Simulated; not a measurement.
# k-point convergence of GW for HfSeS (2H monolayer (Janus))

How dense a mesh does GW need for HfSeS (2H monolayer (Janus)), and how does the time grow?

Main program and level: unnamed code; G0W0 on PBE, plane waves, PAW.

## 1. The starting structure

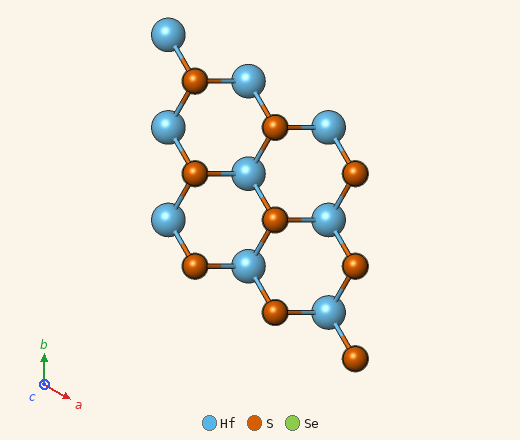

Start, viewed from above; hafnium blue, sulfur orange, selenium green. 3×3×1 cells are drawn.

The cell holds 3 atoms: 1 Hf, 1 S and 1 Se. Its edges and angles: a = 3.612 Å, b = 3.612 Å, c = 29.700 Å, α = 90.0°, β = 90.0°, γ = 120.0°. Vacuum lies along c.

The structure was relaxed with PBE. The runs that relaxed it are not among those shown. Spin-orbit coupling is left out unless a step names it. The default PAW set here is soft_2. Its files were made with PBE. The Coulomb interaction is cut off across the vacuum.

## 2. The 3×3×1 mesh

Now the one-shot GW correction: screening in the RPA, then the self-energy of the levels asked for.

Input file input.yaml:

```yaml
crystal:
  lattice:
    - [3.6118095784, 0.0, 0.0]
    - [-1.8059047892, 3.1279188485, 0.0]
    - [0.0, 0.0, 29.7]
  atoms:
    - { symbol: Hf, position: [0.3333333333, 0.6666666667, 0.5039189621] }
    - { symbol: S, position: [0.6666666667, 0.3333333333, 0.5545646135] }
    - { symbol: Se, position: [0.6666666667, 0.3333333333, 0.4454353865] }
  periodic: [true, true, false]
kpoints:
  mp_grid: { grid: [3, 3, 1] }
hamiltonian:
  xc: pbe
scf:
  occupations: { method: fixed }
gw:
  n_empty_bands: 207
  ecut_chi: 42.0
  qp_bands: [v2, c2]
  qp_kpoints: band_edges
  screening: { model: contour_deformation }
```

The run is started by

```sh
dft run input.yaml --threads 8 --pin off --max-ram 13824MiB --backend cpu --events-out ev --progress --plain --runs-dir out
```

Numbers of over 12 decimals in the logs are rounded to 6 here.

What it wrote:

```text
Engine: dft, aarch64-unknown-linux-gnu
Pseudopotentials: kind: paw
Pseudopotential: Hf, paw, valence charge 26, recommended cutoff 420 eV (normal), Hf.paw
Pseudopotential: S, paw, valence charge 6, recommended cutoff 420 eV (normal), S.paw
Pseudopotential: Se, paw, valence charge 16, recommended cutoff 420 eV (normal), Se.paw
Functional definition: PBE
  parameter kappa = 0.804
  parameter beta = 0.066725
  exchange = pbe_x(kappa = kappa, mu = beta*pi^2/3)
  correlation = pbe_c(beta = beta)
Crystal: 3 atoms, lattice volume = 335.534 Å³
Basis set: ecut = 420 eV, 6435 PW (Γ)
Bands: 29, of which v1, the nominal top of the filled ones, is band 24 counted from 1 (23 counted from 0)
Symmetry: 6 space group operations
Space group: P3m1 (ITA 156), of the structure as read, at distance tolerance 6.9e-5 Å
k-points: 3 of 9 (time reversal used)
Non-local potential: Hf, projectors of the file, l = 0: 3, l = 1: 2, l = 2: 2, l = 3: 3
Non-local potential: S, projectors of the file, l = 0: 2, l = 1: 2, l = 2: 2
Non-local potential: Se, projectors of the file, l = 0: 2, l = 1: 2, l = 2: 3, l = 3: 1
PAW form: soft (Blöchl's): semilocal exchange-correlation on the pseudo side does not see the compensation charge
PAW one-centre angular grid: Hf, 590 points (default); XC on 64 Gauss nodes
PAW one-centre angular grid: S, 110 points (default); XC on 64 Gauss nodes
PAW one-centre angular grid: Se, 590 points (default); XC on 64 Gauss nodes
Initial density: superposition of atomic densities (neutral atoms: chi_scale 0, normalization atom), corrected by the library's trained network
Initial wavefunctions: pseudopotential atomic-orbital guess
Functional: x = pbe(κ = 0.804, μ = 0.219515), c = pbe(β = 0.066725)
SCF iter   1: F=—  HF=-22096.164177 eV  |F-HF|=—  |Δ(HF+E_count)|=         —  Δρ=2.38e-3  dr2=4.29e-2  ethr=1.77e-3  ⟨swp⟩=7.0  Hψ=396  notcnv=0  defer=7
preconditioner: auto → Resta (q_TF=auto, 1.973 Å⁻¹)  ε∞=1.9  [insulator: Δε(μ)=1.143 eV  Ē_g=11.854 eV  n_scr=18 (ndim 8)  ℏωp=11.1 eV  f_vac=0.773  ε∞_Penn≈1.9  vacuum switching on, ρ_ref=1.0e-2 e/Å³]
SCF iter   2: F=—  HF=-22096.177574 eV  |F-HF|=—  |Δ(HF+E_count)|=   1.34e-2  Δρ=2.19e-3  dr2=1.26e-1  ethr=8.93e-5  ⟨swp⟩=4.3  Hψ=230  notcnv=0  defer=9
SCF iter   3: F=—  HF=-22096.167990 eV  |F-HF|=—  |Δ(HF+E_count)|=   9.58e-3  Δρ=1.06e-3  dr2=1.21e-2  ethr=8.93e-5  ⟨swp⟩=3.7  Hψ=125  notcnv=0  defer=9
SCF iter   4: F=—  HF=-22096.168715 eV  |F-HF|=—  |Δ(HF+E_count)|=   7.25e-4  Δρ=2.68e-4  dr2=5.46e-4  ethr=2.53e-5  ⟨swp⟩=3.0  Hψ=132  notcnv=0  defer=9
SCF iter   5: F=—  HF=-22096.168881 eV  |F-HF|=—  |Δ(HF+E_count)|=   1.67e-4  Δρ=9.45e-5  dr2=2.76e-5  ethr=1.14e-6  ⟨swp⟩=3.0  Hψ=182  notcnv=0  defer=8
SCF iter   6: F=—  HF=-22096.168897 eV  |F-HF|=—  |Δ(HF+E_count)|=   1.52e-5  Δρ=2.67e-5  dr2=3.96e-6  ethr=5.75e-8  ⟨swp⟩=3.3  Hψ=201  notcnv=0  defer=8
SCF iter   7: F=—  HF=-22096.168896 eV  |F-HF|=—  |Δ(HF+E_count)|=   3.99e-7  Δρ=1.03e-5  dr2=4.30e-7  ethr=8.24e-9  ⟨swp⟩=2.7  Hψ=182  notcnv=0  defer=8
SCF iter   8: F=—  HF=-22096.168896 eV  |F-HF|=—  |Δ(HF+E_count)|=   2.13e-8  Δρ=4.73e-6  dr2=1.39e-7  ethr=2.08e-10  ⟨swp⟩=16.7  Hψ=512  notcnv=0
SCF iter   9: F=-22096.168896 eV  HF=-22096.168896 eV  |F-HF|=2.11e-8  |Δ(HF+E_count)|=   2.67e-9  Δρ=1.98e-6  dr2=1.91e-8  ethr=2.08e-10  ⟨swp⟩=3.3  Hψ=239  notcnv=0
SCF 1 converged in 9 iterations: F = -22096.168896 eV  dr2 = 1.91e-8
[...]
NSCF: frozen V_eff on 3 k-points
G₀W₀ screening: q 1/3
[... further progress lines ...]
NSCF: frozen V_eff on 1 k-points
SCF converged after 9 iterations
Free energy (F): -22096.168896 eV
Harris-Foulkes:  -22096.168896 eV  (|F-HF|=2.11e-8)
Internal energy: -22096.168896 eV  (E = F + TS)
E sigma→0 (E₀):  -22096.168896 eV
Fermi energy:    -6.557653 eV
--- Per-component energies (eV) ---
  E_band       = -1309.991444
  E_kinetic    = 646.850226
  E_local      = -120638.928397  (includes V_loc(G=0)·N_el)
  E_nonlocal   = -1811.886496
  E_hartree    = 59652.378091
  E_xc         = -500.938370
  E_vxc        = -451.210871  (∫ρ·V_xc dr)
  E_paw        = -9437.690419  (= ΣΔE_a)
  E_vpaw       = 1640.448712  (= ΣTr[D̂ρ^β])
  E_aug_tail   = -0.000572  (compensation charges beyond the density's cutoff)
  E_ewald      = 49994.047040
  E_smearing   = -0.000000  (= −TS)
  E_closure    = 0.000000  (closes the sum)
  Σ components = -22096.168896   (vs F -22096.168896, Δ=0.00e0)
--- Band table (eV) ---
  k-point 0: bands = [... 20 lower, -8.1382, -6.9400, -6.5577, -6.5577, -3.9593, -2.4422, -2.4422, -2.3037, ... 1 higher]
  k-point 1: bands = [... 20 lower, -8.9188, -8.2179, -6.9604, -6.8290, -5.4614, -2.3318, -2.2403, -1.6597, ... 1 higher]
  k-point 2: bands = [... 20 lower, -9.1404, -8.9344, -8.1669, -7.0156, -4.6878, -3.2315, -1.1855, -1.0271, ... 1 higher]
--- G₀W₀: contour deformation, 7 samples at zero and on the imaginary axis and 1 off it, 9 q-points, 207 empty bands' worth ---
  eigenvalues of the whole cell's RPA ε∞ on this k-mesh (on a slab, of 1 + 4πα/V) = 1.1710, 3.8678, 3.8678; static W/v taken at q = 0 is 0.459154
  bands read: the sum over 231 bands ends inside a degenerate multiplet in 1 slot, whose members it reads at an even weight; the widest, k=0: bands 231 to 232 (counted from 1) at 1/2 each
  gw.qp_kpoints: band_edges: 3 of 3 stored k-points solved, in 1 pass; an edge of the gap read off the rows below is read off those points alone
    ik  band        ε_KS         Σx   Σc(E_QP)       V_xc       Z   E_QP_lin       E_QP  E_QP is
     0    23     -6.5577   -18.0613     1.9777   -16.0029  0.6906    -6.6388    -6.6384  root
     0    24     -6.5577   -18.0613     1.9777   -16.0029  0.6906    -6.6388    -6.6384  root
     0    25     -3.9593    -9.8683    -4.4472   -14.9382  0.6933    -3.3036    -3.3366  root
     0    26     -2.4422   -11.7943    -3.9235   -16.4848  0.6941    -1.6197    -1.6752  root
     1    23     -6.9604   -17.9620     2.3249   -15.4382  0.6845    -7.1621    -7.1593  root
     1    24     -6.8290   -17.4525     2.4195   -14.8298  0.6860    -7.0350    -7.0322  root
     1    25     -5.4614    -9.2209    -4.0613   -13.8029  0.6980    -4.9192    -4.9407  root
     1    26     -2.3318   -11.4774    -4.9508   -17.2212  0.6734    -1.4756    -1.5387  root
     2    23     -8.1669   -17.3356     2.8312   -14.1839  0.7070    -8.4960    -8.4875  root
     2    24     -7.0156   -18.0342     2.5194   -15.3271  0.6796    -7.2057    -7.2033  root
     2    25     -4.6878   -10.1858    -4.2329   -15.0217  0.6825    -4.0687    -4.0849  root
     2    26     -3.2315    -9.9705    -5.1628   -15.8587  0.6827    -2.4567    -2.5061  root
```

Wall time 11 s (8 threads of Arm Neoverse V1, shared host); peak memory 1.5 GiB; 70 s of CPU time.

This step gave:

```yaml
bands_summed: 231
plane_waves_in_the_screening_matrix: 181
q_points_in_the_mesh: 9
g0w0_gap_on_the_mesh: 1.698 eV
k_of_the_valence_top: 0, 0, 0
k_of_the_conduction_bottom: 0, 0.3333, 0
starting_gap_on_the_mesh: 1.096 eV
z_at_the_valence_top: 0.6906
z_at_the_conduction_bottom: 0.6980
least_direct_g0w0_gap_on_the_computed_points: 2.091 eV
```

The gap on the mesh goes from 1.10 eV to 1.70 eV, a correction of +0.60 eV. Between the two edge states, bare exchange in place of the xc potential would open the gap by 6.64 eV, and correlation takes back 6.04 eV.

## 3. The 6×6×1 mesh

Only the mesh changes. It samples the long-range screening, which converges on its own terms.

input.yaml: that of step 2 with these lines changed.

```diff
@@ -11,3 +11,3 @@
 kpoints:
-  mp_grid: { grid: [3, 3, 1] }
+  mp_grid: { grid: [6, 6, 1] }
 hamiltonian:
```

What it wrote:

```text
[...]
Crystal: 3 atoms, lattice volume = 335.534 Å³
Basis set: ecut = 420 eV, 6435 PW (Γ)
Bands: 29, of which v1, the nominal top of the filled ones, is band 24 counted from 1 (23 counted from 0)
[... 1 set-up line as in the run before ...]
[...]
k-points: 7 of 36 (time reversal used)
[...]
SCF iter   1: F=—  HF=-22096.283075 eV  |F-HF|=—  |Δ(HF+E_count)|=         —  Δρ=1.83e-3  dr2=3.60e-2  ethr=1.77e-3  ⟨swp⟩=6.9  Hψ=905  notcnv=0  defer=19
[...]
SCF iter   9: F=-22096.290201 eV  HF=-22096.290201 eV  |F-HF|=6.40e-8  |Δ(HF+E_count)|=   4.13e-8  Δρ=3.39e-6  dr2=7.43e-8  ethr=2.08e-10  ⟨swp⟩=17.9  Hψ=1131  notcnv=0
SCF 1 converged in 9 iterations: F = -22096.290201 eV  dr2 = 7.43e-8
[...]
NSCF: frozen V_eff on 7 k-points
G₀W₀ screening: q 1/7
[... further progress lines ...]
SCF converged after 9 iterations
Free energy (F): -22096.290201 eV
[...]
1    23     -6.8755   -17.6428     1.7527   -15.6467  0.7045    -7.1228    -7.1189  root
     1    24     -6.6886   -17.3434     2.2589   -14.7002  0.7046    -7.0833    -7.0729  root
     1    25     -4.5703   -10.1099    -4.1675   -15.0069  0.6932    -3.7872    -3.8408  root
     1    26     -2.6708   -10.5338    -3.9172   -15.2897  0.7214    -1.7651    -1.8321  root
     2    23     -6.9845   -17.7134     1.9803   -15.4391  0.7022    -7.2845    -7.2784  root
[...]
2    26     -2.3700   -11.4868    -4.8286   -17.2322  0.7049    -1.3454    -1.4533  root ?
[...]
3    26     -2.0471   -11.9956    -5.2804   -18.2121  0.6890    -0.9911    -1.1110  root ?
[...]
5    26     -2.4416   -10.8197    -5.0704   -16.7661  0.7180    -1.4553    -1.5657  root ?
     6    23     -8.1813   -17.4238     2.8038   -14.2003  0.6561    -8.5845    -8.6010  root
     6    24     -7.0396   -18.1124     2.4473   -15.3321  0.6890    -7.3812    -7.3727  root
     6    25     -4.7235   -10.1860    -4.1617   -15.0614  0.6980    -3.9566    -4.0098  root
     6    26     -3.2629   -10.0416    -4.9705   -15.8828  0.7648    -2.2978    -2.3921  root
[key lines of the parts left out:]
Fermi energy:    -6.583422 eV
```

Wall time 39 s (8 threads); peak memory 3.1 GiB.

This step gave:

* bands summed: 231
* plane waves in the screening matrix: 181
* q-points in the mesh: 36
* G0W0 gap on the mesh: 1.802 eV
* k of the valence top: 0, 0, 0
* k of the conduction bottom: 0, -0.5, 0
* starting gap on the mesh: 1.015 eV
* Z at the valence top: 0.7110
* Z at the conduction bottom: 0.7205
* least direct G0W0 gap on the computed points: 2.242 eV

Against the run with 3×3×1 mesh, 207 empty bands, screening to 42 eV, the gap moves by +0.10 eV, while the start moved by −0.08 eV. A band edge is found at another k point on this mesh.

## 4. The 9×9×1 mesh

input.yaml: that of step 3 with these lines changed.

```diff
@@ -11,3 +11,3 @@
 kpoints:
-  mp_grid: { grid: [6, 6, 1] }
+  mp_grid: { grid: [9, 9, 1] }
 hamiltonian:
```

What it wrote:

```text
[...]
Crystal: 3 atoms, lattice volume = 335.534 Å³
Basis set: ecut = 420 eV, 6435 PW (Γ)
Bands: 29, of which v1, the nominal top of the filled ones, is band 24 counted from 1 (23 counted from 0)
[... 1 set-up line as in the run before ...]
[...]
k-points: 12 of 81 (time reversal used)
[...]
10    26     -2.7606   -10.5789    -5.0650   -16.5643  0.7434    -1.7095    -1.8401  root ?
    11    23     -8.1834   -17.4277     2.8009   -14.2016  0.6613    -8.6088    -8.6085  root
    11    24     -7.0414   -18.1221     2.4296   -15.3323  0.6949    -7.4109    -7.4015  root
    11    25     -4.7243   -10.1827    -4.1417   -15.0622  0.7037    -3.9300    -3.9864  root
    11    26     -3.2629   -10.0470    -4.9131   -15.8836  0.8113    -2.2353    -2.3395  root ?
[key lines of the parts left out:]
SCF converged after 8 iterations
Free energy (F): -22096.293868 eV
Fermi energy:    -6.569388 eV
```

Elapsed: 2.3 min, on 8 threads; peak memory 3.3 GiB.

Numbers from this step:

- bands summed: 231
- plane waves in the screening matrix: 181
- G0W0 gap on the mesh: 1.854 eV
- k of the valence top: 0, 0, 0
- k of the conduction bottom: 0, 0.4444, 0
- starting gap on the mesh: 0.9858 eV
- least direct G0W0 gap on the computed points: 2.297 eV

Against the run with 6×6×1 mesh, 207 empty bands, screening to 42 eV, the gap moves by +0.05 eV, while the start moved by −0.03 eV. A band edge is found at another k point on this mesh.

## 5. The meshes together

Times are wall times on 8 threads of Arm Neoverse V1, shared host, good to a factor of about two.

| mesh | points | irreducible | start (eV) | G0W0 (eV) | shift (eV) | mean of 1 + 4πα/V (set by the cell height) | time |
| --- | --- | --- | --- | --- | --- | --- | --- |
| 3×3×1 | 9 | 3 | 1.096 | 1.698 | +0.601 | 2.97 | 11 s |
| 6×6×1 | 36 | 7 | 1.015 | 1.802 | +0.787 | 2.51 | 39 s |
| 9×9×1 | 81 | 12 | 0.986 | 1.854 | +0.869 | 2.37 | 2.3 min |

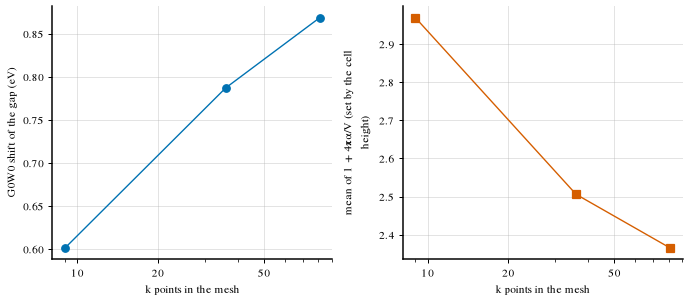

Shift and screening against the mesh.

## 6. What came out

```
3×3×1    : 1.698 eV (shift +0.601)
6×6×1    : 1.802 eV (shift +0.787)
9×9×1    : 1.854 eV (shift +0.869)
settings : PBE start, 207 empty bands, 42 eV
```

In words: The shift is +0.60 eV on 3×3×1 and +0.87 eV on 9×9×1. On 9×9×1 the edges lie at Γ and (0.000, 0.444, 0.000), on 6×6×1 at Γ and (0.000, 0.500, 0.000), so these two shifts belong to different pairs of states. The mean of 1 + 4πα/V (set by the cell height) ranges from 2.37 to 2.97 and ends at 2.37; the coarsest mesh overstates it. On 9×9×1 the states that bound the G0W0 gap lie 1.002 eV apart in the start, so part of the shift is a change of edge. The starting gap changes too, by 0.11 eV, since the meshes hold different points and converge the density differently. From 9 to 81 points the time grows 13-fold. Bands and cutoff are modest here, so the values stand off the basis limit. The mesh in the plane is coarse for a sheet; gap and any exciton binding can still move on denser ones. The many-body steps are scalar-relativistic: spin-orbit coupling is not in them.

[Paths, hosts, dates, memory and timing lines, banners, echoed tables and standing remarks are left out of the program output.]

[Logs are printed without paths, hosts, clocks, repeated set-up lines and the standing remarks that a program may print on its own settings, such as how far it seeks lower states.]

[Runs of the session that timed out or met a known fault of the program may be left out.]

[Cells called generated may have been cut or substituted from an entry of the Crystallography Open Database or the Materials Project.]

[Hosts, paths, dates, database ids (printed as entryN), source tags and the programs' standing remarks are cut or masked in the printed files.]
